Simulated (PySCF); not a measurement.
# Run report: SiCl4 (charge +1), single-point calculation

The run: single-point calculation of SiCl4, charge +1, multiplicity 2. Method and program: B2PLYP/STO-3G, UKS (PySCF 2.14.0).

The geometry is that of the parent species in another charge or spin state. The geometry comes from this level: PBE0-D4/def2-TZVP.

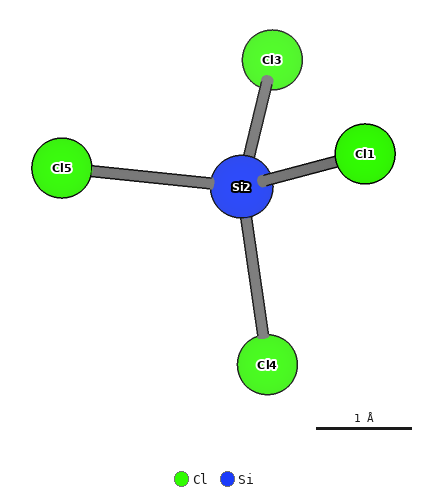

Figure 1. The structure as given in the input (ball-and-stick view, seen at a tilt; atoms are numbered from 1 in the order of the input).

Input file (run.py)
```python
from pyscf import gto, dft, mp

system = gto.M(
    atom='''
Cl    -0.962600    -0.087600     1.762300
Si     0.010000    -0.014700    -0.008300
Cl     1.655400    -1.185900     0.078100
Cl    -1.212100    -0.676900    -1.476100
Cl     0.559300     1.891400    -0.397500
''',
    charge=1,
    verbose=3,
    max_memory=1860,
    spin=1,
    basis='sto-3g',
)

mf = dft.UKS(system)
mf.xc = '0.53*HF + 0.47*B88, 0.73*LYP'
mf.grids.level = 4
mf.conv_tol = 1e-10
mf.kernel()
if not mf.converged:
    mf = mf.newton().run(mf.mo_coeff, mf.mo_occ)

pt = mp.MP2(mf, frozen=25).run()
e_final = mf.e_tot + 0.27 * pt.e_corr
print('PT2 part  %.8f' % (0.27 * pt.e_corr))
print('Final energy', e_final)
```

Command:
```bash
OMP_NUM_THREADS=1 python run.py
```

The program's output
```
WARN: HOMO -0.488997745325864 >= LUMO -0.488997745325879

SCF not converged.
SCF energy = -2105.85094809616 after 50 cycles  <S^2> = 0.75278772  2S+1 = 2.0027858
converged SCF energy = -2105.85094809759  <S^2> = 0.75278757  2S+1 = 2.0027856
E(UMP2) = -2105.96711118857  E_corr = -0.116163090976697
E(SCS-UMP2) = -2105.96308191101  E_corr = -0.112133813417775
PT2 part  -0.03136403
Final energy -2105.882312132157
```

Results in brief

| quantity | value |
| --- | --- |
| outcome | converged |
| total energy | −2105.882312 hartree |
| SCF energy | −2105.850948 hartree |
| basis functions | 45 |
| ⟨S²⟩ | 0.753 |
| hardware | 1 thread of Arm Neoverse V1, 24 GiB of memory available, shared host |
| wall time | 56 s |
| peak memory | 0.44 GiB |

Notes

Also noted for this run: dipole of an ion depends on the origin.
